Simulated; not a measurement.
# TaBe3Se5: a trial structure relaxed, part 2 of 3

Where does this trial cell of TaBe3Se5 go when cell and atoms are let free?

DFT PBE, scalar-relativistic, plane waves, PAW. Earlier steps stand in the parts before.

## Step 4: Rough relaxation on the coarse mesh

The input, input.yaml:

```yaml
crystal:
  lattice:
    - [4.98536554, 0.0, 0.0]
    - [-2.49268277, 4.3174532, 0.0]
    - [0.0, 0.0, 9.92508908]
  atoms:
    - { symbol: Ta, position: [0.0, 0.0, 0.5] }
    - { symbol: Be, position: [0.5, 0.0, 0.0] }
    - { symbol: Be, position: [0.0, 0.5, 0.0] }
    - { symbol: Be, position: [0.5, 0.5, 0.0] }
    - { symbol: Se, position: [0.0, 0.0, 0.73364477] }
    - { symbol: Se, position: [0.0, 0.0, 0.26635523] }
    - { symbol: Se, position: [0.5, 0.0, 0.5] }
    - { symbol: Se, position: [0.0, 0.5, 0.5] }
    - { symbol: Se, position: [0.5, 0.5, 0.5] }
basis:
  ecutwfc: 420
kpoints:
  mp_grid: { grid: [6, 6, 2] }
hamiltonian:
  xc: pbe
scf:
  occupations: { method: gaussian, width: 0.1 }
  lower_state_search: "off"
output:
  forces: true
  stress: true
  eigenvalues: true
relax:
  adjacent_minimum: "off"
  f_tol: 0.04
  max_steps: 70
  cell: { stress_tol: 0.4 }
```

Started as:

```bash
$ dft run input.yaml --threads 1 --pin off --max-ram 2560MiB --backend cpu --events-out ev --progress --plain --runs-dir out
```

Output:

```text
Warning: RAYON_NUM_THREADS=1 ignored (pool sized by the plan → 1); use --threads N
Engine: dft, x86_64-unknown-linux-gnu
Pseudopotentials: kind: paw
Pseudopotential: Ta, paw, valence charge 13, recommended cutoff 420 eV (normal), Ta.paw
Pseudopotential: Be, paw, valence charge 2, recommended cutoff 420 eV (normal), Be.paw
Pseudopotential: Se, paw, valence charge 16, recommended cutoff 420 eV (normal), Se.paw
Functional definition: PBE
  parameter kappa = 0.804
  parameter beta = 0.06672455060314922
  exchange = pbe_x(kappa = kappa, mu = beta*pi^2/3)
  correlation = pbe_c(beta = beta)
Crystal: 9 atoms, lattice volume = 213.628 Å³
Basis set: ecut = 420 eV, 4191 PW (Γ), exchange–correlation on 72×72×144 points (8 copies of the dense FFT grid, shifted against one another)
Bands: 60, of which v1, the nominal top of the filled ones, is band 50 counted from 1 (49 counted from 0)
Symmetry: 24 space group operations
Space group: P6/mmm (ITA 191), of the structure as read, at distance tolerance 6.0e-5 Å
k-points: 14 of 72
Non-local potential: Ta, projectors of the file, l = 0: 3, l = 1: 2, l = 2: 2, l = 3: 1
Non-local potential: Be, projectors of the file, l = 0: 2, l = 1: 2, l = 2: 1
Non-local potential: Se, projectors of the file, l = 0: 2, l = 1: 2, l = 2: 3, l = 3: 1
PAW form: soft (Blöchl's): semilocal exchange-correlation on the pseudo side does not see the compensation charge
PAW one-centre angular grid: Ta, 590 points (default); XC on 64 Gauss nodes
PAW one-centre angular grid: Be, 110 points (default); XC on 64 Gauss nodes
PAW one-centre angular grid: Se, 590 points (default); XC on 64 Gauss nodes
Initial density: superposition of atomic densities (neutral atoms: chi_scale 0, normalization atom), corrected by the library's trained network
Initial wavefunctions: pseudopotential atomic-orbital guess
Functional: x = pbe(κ = 0.804, μ = 0.2195149727645171), c = pbe(β = 0.06672455060314922)
SCF iter   1: F=—  HF=-37546.840175 eV  |F-HF|=—  |Δ(HF+E_count)|=         —  Δρ=5.44e-3  dr2=3.32e-1  ethr=1.77e-3  ⟨swp⟩=8.3  Hψ=3309  notcnv=0
preconditioner: auto → LDOS  [metal: Δε(μ)=0.048 eV  Ē_g=8.043 eV  σ=0.100 eV  W_gap=0.26  n_scr=48 (ndim 8)  ℏωp=16.2 eV  f_vac=0.124  D(μ)=4.20/eV (n_scr^D=22)  β→1.0]
SCF iter   2: F=—  HF=-37546.898987 eV  |F-HF|=—  |Δ(HF+E_count)|=   5.88e-2  Δρ=8.63e-3  dr2=6.23e-1  ethr=3.35e-4  ⟨swp⟩=3.0  Hψ=1456  notcnv=0  defer=33
SCF iter   3: F=—  HF=-37546.808527 eV  |F-HF|=—  |Δ(HF+E_count)|=   9.05e-2  Δρ=2.15e-3  dr2=3.33e-2  ethr=3.35e-4  ⟨swp⟩=2.4  Hψ=1123  notcnv=0  defer=33
SCF iter   4: F=—  HF=-37546.803532 eV  |F-HF|=—  |Δ(HF+E_count)|=   4.99e-3  Δρ=4.01e-4  dr2=9.11e-4  ethr=3.36e-5  ⟨swp⟩=2.0  Hψ=989  notcnv=0  defer=33
SCF iter   5: F=—  HF=-37546.803488 eV  |F-HF|=—  |Δ(HF+E_count)|=   4.41e-5  Δρ=1.44e-4  dr2=8.34e-5  ethr=9.20e-7  ⟨swp⟩=2.0  Hψ=1162  notcnv=0  defer=31
SCF iter   6: F=—  HF=-37546.803473 eV  |F-HF|=—  |Δ(HF+E_count)|=   1.47e-5  Δρ=4.11e-5  dr2=8.10e-6  ethr=8.42e-8  ⟨swp⟩=2.0  Hψ=1501  notcnv=0  defer=26
SCF iter   7: F=—  HF=-37546.803474 eV  |F-HF|=—  |Δ(HF+E_count)|=   5.99e-7  Δρ=1.14e-5  dr2=2.56e-7  ethr=8.18e-9  ⟨swp⟩=2.0  Hψ=1477  notcnv=0  defer=26
SCF iter   8: F=-37546.803474 eV  HF=-37546.803474 eV  |F-HF|=1.95e-8  |Δ(HF+E_count)|=   5.89e-8  Δρ=3.90e-6  dr2=7.29e-8  ethr=1.01e-10  ⟨swp⟩=9.7  Hψ=3650  notcnv=0
SCF 1 converged in 8 iterations: F = -37546.803474 eV  dr2 = 7.29e-8
relax step   1: F+E_penalty+E_count = -37546.80347382 eV  Δ(F+E_penalty+E_count) = +0.000e0 eV  max|allowed force component| = 4.643e0 eV/Å  Δτ_max = 0.0000 Å  P = +13.794 GPa  Ω = 213.628 Å³  (8 SCF iters, dr2 threshold 1.00e-7 eV, accepted)
Crystal: 9 atoms, lattice volume = 227.596 Å³
Basis set: ecut = 420 eV, 4479 PW (Γ), exchange–correlation on 72×72×144 points (8 copies of the dense FFT grid, shifted against one another)
Initial density: handed on by an earlier stage of this run
Initial wavefunctions: those handed on with the density
iter 1 solved again at ethr=1.15e-3 eV; its pass at ethr=3.10e-3 eV (dr2=1.14e0 eV) is discarded
SCF iter   1: F=—  HF=-37549.130818 eV  |F-HF|=—  |Δ(HF+E_count)|=         —  Δρ=1.34e-2  dr2=1.14e0  ethr=1.15e-3  ⟨swp⟩=1.2  Hψ=3950  notcnv=0
preconditioner: auto → LDOS  [insulator: Δε(μ)=0.209 eV  Ē_g=7.765 eV  σ=0.100 eV  W_gap=0.84  n_scr=48 (ndim 8)  ℏωp=15.7 eV  f_vac=0.128  D(μ)=1.90/eV (n_scr^D=2)  ε∞_Penn≈5.1  β→1.0]
SCF iter   2: F=—  HF=-37549.854373 eV  |F-HF|=—  |Δ(HF+E_count)|=   7.24e-1  Δρ=4.07e-2  dr2=1.31e1  ethr=1.15e-3  ⟨swp⟩=4.4  Hψ=1887  notcnv=0  defer=6  recentre
SCF iter   3: F=—  HF=-37548.956006 eV  |F-HF|=—  |Δ(HF+E_count)|=   8.98e-1  Δρ=6.38e-3  dr2=2.55e-1  ethr=1.15e-3  ⟨swp⟩=3.6  Hψ=1492  notcnv=0  defer=33
SCF iter   4: F=—  HF=-37548.911026 eV  |F-HF|=—  |Δ(HF+E_count)|=   4.50e-2  Δρ=6.79e-4  dr2=2.46e-3  ethr=2.58e-4  ⟨swp⟩=2.4  Hψ=1166  notcnv=0  defer=34
SCF iter   5: F=—  HF=-37548.910875 eV  |F-HF|=—  |Δ(HF+E_count)|=   1.51e-4  Δρ=2.27e-4  dr2=4.56e-4  ethr=2.48e-6  ⟨swp⟩=2.0  Hψ=1183  notcnv=0  defer=34
SCF iter   6: F=—  HF=-37548.910843 eV  |F-HF|=—  |Δ(HF+E_count)|=   3.18e-5  Δρ=1.81e-4  dr2=2.33e-4  ethr=4.60e-7  ⟨swp⟩=1.9  Hψ=1043  notcnv=0  defer=34
SCF iter   7: F=—  HF=-37548.910812 eV  |F-HF|=—  |Δ(HF+E_count)|=   3.11e-5  Δρ=7.24e-5  dr2=5.42e-5  ethr=2.35e-7  ⟨swp⟩=2.0  Hψ=906  notcnv=0  defer=34
SCF iter   8: F=—  HF=-37548.910807 eV  |F-HF|=—  |Δ(HF+E_count)|=   5.25e-6  Δρ=4.28e-5  dr2=1.79e-5  ethr=5.48e-8  ⟨swp⟩=1.1  Hψ=805  notcnv=0  defer=34
SCF iter   9: F=—  HF=-37548.910805 eV  |F-HF|=—  |Δ(HF+E_count)|=   2.37e-6  Δρ=1.40e-5  dr2=1.76e-6  ethr=1.81e-8  ⟨swp⟩=1.9  Hψ=894  notcnv=0  defer=34
SCF iter  10: F=-37548.910804 eV  HF=-37548.910804 eV  |F-HF|=2.34e-9  |Δ(HF+E_count)|=   2.57e-7  Δρ=1.64e-6  dr2=5.07e-9  ethr=9.09e-10  ⟨swp⟩=10.7  Hψ=3616  notcnv=0
SCF 2 converged in 10 iterations: F = -37548.910804 eV  dr2 = 5.07e-9
relax step   2: F+E_penalty+E_count = -37548.91080435 eV  Δ(F+E_penalty+E_count) = -2.107e0 eV  max|allowed force component| = 1.689e0 eV/Å  Δτ_max = 0.1947 Å  P = +3.103 GPa  Ω = 227.596 Å³  energy of the carried Pulay correction = -1.513e-3 eV  (10 SCF iters, dr2 threshold 9.00e-7 eV, accepted)
Crystal: 9 atoms, lattice volume = 223.026 Å³
Basis set: ecut = 420 eV, 4297 PW (Γ), exchange–correlation on 72×72×144 points (8 copies of the dense FFT grid, shifted against one another)
iter 1 solved again at ethr=1.15e-4 eV; its pass at ethr=3.10e-3 eV (dr2=1.14e-1 eV) is discarded
SCF iter   1: F=—  HF=-37549.960388 eV  |F-HF|=—  |Δ(HF+E_count)|=         —  Δρ=6.77e-3  dr2=1.12e-1  ethr=1.15e-4  ⟨swp⟩=1.9  Hψ=4809  notcnv=0
preconditioner: auto → LDOS  [metal: Δε(μ)=0.104 eV  Ē_g=7.699 eV  σ=0.100 eV  W_gap=0.49  n_scr=36 (ndim 8)  ℏωp=15.9 eV  f_vac=0.106  D(μ)=3.58/eV (n_scr^D=22)  β→1.0]
SCF iter   2: F=—  HF=-37549.958090 eV  |F-HF|=—  |Δ(HF+E_count)|=   2.30e-3  Δρ=2.52e-3  dr2=3.02e-2  ethr=1.13e-4  ⟨swp⟩=2.9  Hψ=1283  notcnv=0
SCF iter   3: F=—  HF=-37549.952288 eV  |F-HF|=—  |Δ(HF+E_count)|=   5.80e-3  Δρ=5.80e-4  dr2=1.39e-3  ethr=3.05e-5  ⟨swp⟩=2.1  Hψ=1183  notcnv=0
SCF iter   4: F=—  HF=-37549.952090 eV  |F-HF|=—  |Δ(HF+E_count)|=   1.98e-4  Δρ=1.12e-4  dr2=4.41e-5  ethr=1.41e-6  ⟨swp⟩=2.0  Hψ=1518  notcnv=0
SCF iter   5: F=—  HF=-37549.952097 eV  |F-HF|=—  |Δ(HF+E_count)|=   6.98e-6  Δρ=4.78e-5  dr2=8.44e-6  ethr=4.45e-8  ⟨swp⟩=2.0  Hψ=1533  notcnv=0
SCF iter   6: F=-37549.952098 eV  HF=-37549.952099 eV  |F-HF|=7.71e-8  |Δ(HF+E_count)|=   1.66e-6  Δρ=1.23e-5  dr2=4.89e-7  ethr=9.09e-10  ⟨swp⟩=6.0  Hψ=4233  notcnv=0
SCF 3 converged in 6 iterations: F = -37549.952098 eV  dr2 = 4.89e-7
relax step   3: F+E_penalty+E_count = -37549.95209847 eV  Δ(F+E_penalty+E_count) = -1.041e0 eV  max|allowed force component| = 1.475e0 eV/Å  Δτ_max = 0.1855 Å  P = +0.044 GPa  Ω = 223.026 Å³  energy of the carried Pulay correction = -1.029e-3 eV  (6 SCF iters, dr2 threshold 9.00e-7 eV, accepted)
[... 11 lines left out ...]
relax step   4: F+E_penalty+E_count = -37550.75593975 eV  Δ(F+E_penalty+E_count) = -8.038e-1 eV  max|allowed force component| = 1.074e0 eV/Å  Δτ_max = 0.1896 Å  P = -1.175 GPa  Ω = 214.276 Å³  energy of the carried Pulay correction = -7.239e-5 eV  (6 SCF iters, dr2 threshold 9.00e-7 eV, accepted)
[... 12 lines left out ...]
relax step   5: F+E_penalty+E_count = -37551.23842245 eV  Δ(F+E_penalty+E_count) = -4.825e-1 eV  max|allowed force component| = 4.232e-1 eV/Å  Δτ_max = 0.1838 Å  P = -0.751 GPa  Ω = 202.969 Å³  energy of the carried Pulay correction = +1.223e-3 eV  (7 SCF iters, dr2 threshold 9.00e-7 eV, accepted)
[... 11 lines left out ...]
relax step   6: F+E_penalty+E_count = -37551.26161478 eV  Δ(F+E_penalty+E_count) = -2.319e-2 eV  max|allowed force component| = 3.936e-1 eV/Å  Δτ_max = 0.1166 Å  P = +0.303 GPa  Ω = 195.280 Å³  energy of the carried Pulay correction = +2.145e-3 eV  (6 SCF iters, dr2 threshold 9.00e-7 eV, accepted)
[... 11 lines left out ...]
relax step   7: F+E_penalty+E_count = -37551.28791709 eV  Δ(F+E_penalty+E_count) = -2.630e-2 eV  max|allowed force component| = 3.762e-3 eV/Å  Δτ_max = 0.0516 Å  P = -0.172 GPa  Ω = 198.487 Å³  energy of the carried Pulay correction = +1.756e-3 eV  (6 SCF iters, dr2 threshold 9.00e-7 eV, accepted)
Basis set: ecut = 420 eV, 3909 PW (Γ), exchange–correlation on 72×72×120 points (8 copies of the dense FFT grid, shifted against one another)
Initial wavefunctions: pseudopotential atomic-orbital guess (no wavefunctions were taken with the density)
iter 1 solved again at ethr=2.21e-6 eV; its pass at ethr=3.10e-3 eV (dr2=2.19e-3 eV) is discarded
SCF iter   1: F=—  HF=-37551.271347 eV  |F-HF|=—  |Δ(HF+E_count)|=         —  Δρ=7.66e-4  dr2=3.63e-5  ethr=2.21e-6  ⟨swp⟩=3.0  Hψ=4575  notcnv=0
preconditioner: auto → LDOS  [metal: Δε(μ)=0.028 eV  Ē_g=8.018 eV  σ=0.100 eV  W_gap=0.16  n_scr=42 (ndim 8)  ℏωp=16.9 eV  f_vac=0.067  D(μ)=4.19/eV (n_scr^D=22)  β→1.0]
SCF iter   2: F=—  HF=-37551.288283 eV  |F-HF|=—  |Δ(HF+E_count)|=   1.69e-2  Δρ=4.17e-5  dr2=1.04e-5  ethr=3.67e-8  ⟨swp⟩=3.1  Hψ=1399  notcnv=0
SCF iter   3: F=—  HF=-37551.288278 eV  |F-HF|=—  |Δ(HF+E_count)|=   5.12e-6  Δρ=2.15e-5  dr2=6.98e-7  ethr=1.05e-8  ⟨swp⟩=2.1  Hψ=1147  notcnv=0
SCF iter   4: F=—  HF=-37551.288337 eV  |F-HF|=—  |Δ(HF+E_count)|=   5.92e-5  Δρ=6.49e-6  dr2=1.86e-7  ethr=7.05e-10  ⟨swp⟩=2.0  Hψ=1519  notcnv=0
SCF iter   5: F=—  HF=-37551.288337 eV  |F-HF|=—  |Δ(HF+E_count)|=   7.91e-8  Δρ=1.85e-6  dr2=1.42e-8  ethr=1.88e-10  ⟨swp⟩=2.0  Hψ=1519  notcnv=0
SCF iter   6: F=-37551.288337 eV  HF=-37551.288337 eV  |F-HF|=3.57e-10  |Δ(HF+E_count)|=   5.46e-9  Δρ=4.44e-7  dr2=8.77e-10  ethr=5.82e-12  ⟨swp⟩=4.5  Hψ=2987  notcnv=0
SCF 8 converged in 6 iterations: F = -37551.288337 eV  dr2 = 8.77e-10
relax step   8: F+E_penalty+E_count = -37551.28833727 eV  Δ(F+E_penalty+E_count) = -4.202e-4 eV  max|allowed force component| = 3.842e-3 eV/Å  Δτ_max = 0.0000 Å  P = -0.174 GPa  Ω = 198.487 Å³  stress off target by 1.84e-1 GPa  SCF on the basis re-selected at this cell (its energy is not comparable with the rows above)  (6 SCF iters)
basis re-selected at this cell: Δ(F+E_penalty+E_count) = -4.202e-4 eV, ΔP = -0.002 GPa vs the last step (what re-selecting the basis moved, of the pressure what is left beyond the Pulay correction that the steps carried, after the strain that the cell walked since its last selection, with what the two solves' SCF thresholds leave and, on support functions, any second-order correction that the steps lacked; it is no measure of the basis error at this ecutwfc). The dense FFT grid was sized anew with the basis: this SCF ran on 36×36×60 points, the steps before it on 36×36×72, so part of this shift can come from that change (see relax.cell in the input reference). This SCF's stress stands 1.84e-1 GPa from its target on what of the cell is left free (relax.cell.stress_tol is 4.00e-1 GPa) and its largest allowed force component is 3.84e-3 eV/Å (relax.f_tol is 4.00e-2 eV/Å): within both
SCF converged after 6 iterations
Free energy (F): -37551.288337 eV
Harris-Foulkes:  -37551.288337 eV  (|F-HF|=3.57e-10)
Internal energy: -37551.267424 eV  (E = F + TS)
E sigma→0 (E₀):  -37551.277881 eV
Entropy (-TS):   -0.020913 eV (-2.324 meV/atom)
Fermi energy:    7.372087 eV
--- Per-component energies (eV) ---
  E_band       = -2256.710239
  E_kinetic    = 1002.211583
  E_local      = -18468.819476  (includes V_loc(G=0)·N_el)
  E_nonlocal   = -2948.934772
  E_hartree    = 8965.044374
  E_xc         = -791.046285
  E_vxc        = -747.347423  (∫ρ·V_xc dr)
  E_paw        = -18131.714225  (= ΣΔE_a)
  E_vpaw       = 976.096425  (= ΣTr[D̂ρ^β])
  E_aug_tail   = -0.002812  (compensation charges beyond the density's cutoff)
  E_ewald      = -7178.005810
  E_smearing   = -0.020913  (= −TS)
  E_closure    = -0.000000  (closes the sum)
  Σ components = -37551.288337   (vs F -37551.288337, Δ=0.00e0)
--- Forces (eV/Å), atoms counted from 1 ---
  atom   1  Ta    -0.00000000    -0.00000000     0.00000000
  atom   2  Be    -0.00000000     0.00000000     0.00000000
  atom   3  Be    -0.00000000     0.00000000     0.00000000
  atom   4  Be    -0.00000000     0.00000000     0.00000000
  atom   5  Se     0.00000000     0.00000000    -0.00384175
  atom   6  Se     0.00000000     0.00000000     0.00384175
  atom   7  Se    -0.00000000     0.00000000     0.00000000
  atom   8  Se     0.00000000     0.00000000     0.00000000
  atom   9  Se     0.00000000     0.00000000     0.00000000
  max |Σ_I F_I| component: 8.79e-31 eV/Å
--- Stress (GPa, compression-positive) ---
       -0.183909       0.000000       0.000000
        0.000000      -0.183909       0.000000
        0.000000       0.000000      -0.153011
  P = ⅓ Tr σ = -0.1736 GPa (-1.736 kbar)
--- Band table (eV; the first three rows and the last of 14) ---
  k-point 0: bands = ["-62.0081", "-41.3274", "-41.3106", "-41.3106", "-41.2795", "-41.2795", "-41.2482", "-41.1637", "-41.1457", "-41.1457", "-41.0601", "-41.0601", "-41.0544", "-41.0527", "-41.0359", "-41.0359", "-39.7984", "-39.7984", "-39.7983", "-39.7983", "-39.7912", "-39.7880", "-39.7880", "-39.7867", "-39.7867", "-39.7867", "-28.6135", "-28.6135", "-28.3062", "-9.4250", "-5.3217", "-5.0925", "-5.0925", "-4.4442", "-0.9543", "1.2255", "1.2255", "2.0582", "2.5581", "4.6574", "4.6574", "4.8435", "5.0500", "5.0500", "6.2647", "6.2647", "6.5465", "6.7808", "7.5434", "7.8455", "7.8455", "8.0646", "8.0646", "8.8104", "9.0283", "9.0283", "9.2031", "10.7157", "10.7157", "10.9222"]
  k-point 1: bands = ["-62.0081", "-41.3274", "-41.3106", "-41.3106", "-41.2795", "-41.2795", "-41.2482", "-41.1637", "-41.1457", "-41.1457", "-41.0601", "-41.0601", "-41.0544", "-41.0527", "-41.0359", "-41.0359", "-39.7984", "-39.7984", "-39.7983", "-39.7983", "-39.7917", "-39.7880", "-39.7880", "-39.7867", "-39.7867", "-39.7861", "-28.6135", "-28.6135", "-28.3062", "-9.4240", "-5.2139", "-5.0925", "-5.0925", "-4.6104", "-0.9542", "1.2325", "1.2325", "2.1586", "3.0794", "4.1989", "4.1989", "4.6035", "6.0181", "6.2424", "6.2424", "6.2812", "6.2812", "6.5352", "6.8326", "6.8326", "7.5212", "7.8457", "7.8457", "8.3471", "8.8104", "9.1896", "9.1896", "11.4692", "11.4692", "11.4960"]
  k-point 2: bands = ["-62.0081", "-41.3251", "-41.3100", "-41.3070", "-41.2823", "-41.2798", "-41.2514", "-41.1626", "-41.1467", "-41.1457", "-41.0601", "-41.0597", "-41.0535", "-41.0531", "-41.0372", "-41.0361", "-39.7984", "-39.7984", "-39.7983", "-39.7983", "-39.7912", "-39.7880", "-39.7880", "-39.7867", "-39.7867", "-39.7866", "-28.6134", "-28.6134", "-28.3061", "-9.2337", "-5.6352", "-5.3089", "-5.0657", "-4.4279", "-0.2797", "0.8206", "1.3783", "2.1874", "2.5203", "3.7792", "4.5671", "4.7530", "4.8143", "5.6472", "6.2398", "6.2759", "6.3826", "6.6116", "6.9737", "7.7868", "7.8102", "8.0977", "8.7011", "9.3352", "9.7058", "9.8163", "9.9794", "10.4007", "10.5303", "10.6935"]
  k-point 13: bands = ["-62.0081", "-41.3083", "-41.3083", "-41.3032", "-41.2855", "-41.2749", "-41.2749", "-41.1546", "-41.1546", "-41.1454", "-41.0605", "-41.0564", "-41.0564", "-41.0461", "-41.0461", "-41.0368", "-39.7984", "-39.7984", "-39.7983", "-39.7983", "-39.7917", "-39.7880", "-39.7880", "-39.7867", "-39.7867", "-39.7861", "-28.6128", "-28.6128", "-28.3058", "-7.6507", "-7.6507", "-5.6520", "-5.1261", "-4.4842", "1.4068", "1.4068", "1.5751", "2.4093", "2.4093", "3.4480", "3.9979", "3.9979", "4.8095", "5.3769", "5.3769", "5.4154", "5.4154", "6.2168", "6.8865", "6.8865", "7.9112", "8.5751", "8.5751", "9.1554", "10.6333", "10.6333", "11.3606", "11.3606", "11.4335", "11.4335"]
--- Relaxed structure (7 steps of the walk, 7 accepted, 1 SCFs on fresh bases) ---
  F+E_penalty+E_count = -37551.28833727 eV   max|allowed force component| = 3.842e-3 eV/Å   (the final SCF, on the basis selected at the relaxed cell)
  cell:  # Å, volume = 198.4866 Å³
    - [5.254968751082176, 0.0, 0.0]
    - [-2.627484375541088, 4.550936434530549, 0.0]
    - [0.0, 0.0, 8.299661031585519]
  atoms:
    - { symbol: Ta, position: [1.0427985646077985e-34, -2.1552793587507627e-34, 0.5] }
    - { symbol: Be, position: [0.5, -1.3630225193680713e-35, 0.0] }
    - { symbol: Be, position: [0.0, 0.5, 0.0] }
    - { symbol: Be, position: [0.5, 0.5, 0.0] }
    - { symbol: Se, position: [4.542911982158229e-35, 6.234279136882371e-35, 0.8161300733239992] }
    - { symbol: Se, position: [1.7549113743599017e-35, 6.582779212857163e-36, 0.1838699266760006] }
    - { symbol: Se, position: [0.5, 1.0067779972605072e-35, 0.5] }
    - { symbol: Se, position: [0.0, 0.5, 0.5] }
    - { symbol: Se, position: [0.5, 0.5, 0.5] }
```

Run time: 48 s. Hardware: 1 thread of INTEL XEON PLATINUM 8581C at 2.30GHz (Emerald Rapids), shared host; peak memory 0.61 GiB.

Relaxation path:

```csv
step,E - E(step 1) (eV/cell),largest force component (eV/Å),pressure (GPa),volume (Å³)
1,0.0000,4.6430,13.79,213.63
2,-2.1073,1.6886,3.10,227.60
3,-3.1486,1.4749,0.04,223.03
4,-3.9525,1.0736,-1.17,214.28
5,-4.4349,0.4232,-0.75,202.97
6,-4.4581,0.3936,0.30,195.28
7,-4.4844,0.0038,-0.17,198.49
8,-4.4849,0.0038,-0.17,198.49
```

Step 1 is the start. Step 8 repeats the geometry before it on a plane-wave basis chosen anew for that cell, so its energy need not be comparable with the rows above.

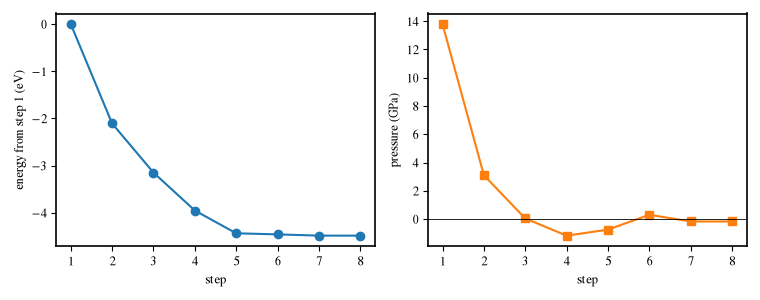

Energy and pressure along the relaxation.

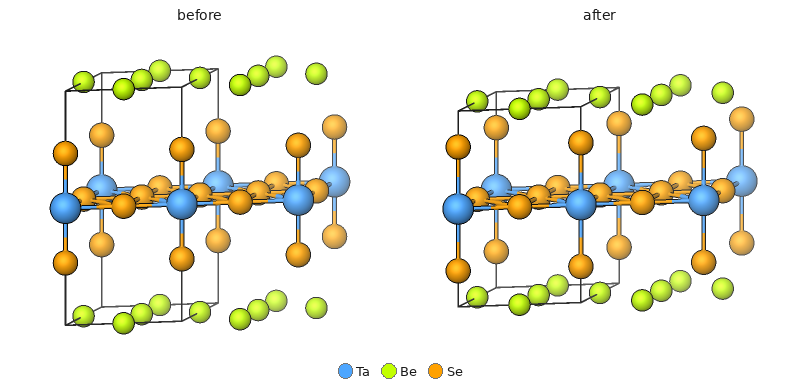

The structure before (left) and after (right) the relaxation, drawn at the same scale.

|  | before | after | change |
| --- | --- | --- | --- |
| a (Å) | 4.985 | 5.255 | +5.4 % |
| b (Å) | 4.985 | 5.255 | +5.4 % |
| c (Å) | 9.925 | 8.300 | -16.4 % |
| volume (Å³/atom) | 23.74 | 22.05 | -7.1 % |
| shortest distance (Å) | 2.319 | 2.624 | +13.1 % |
| space group (0.01 Å) | P6/mmm | P6/mmm | same |

Forces and stress were held to the start's 24 operations: a distortion of lower symmetry was not tested.

[end of part 2 of 3]
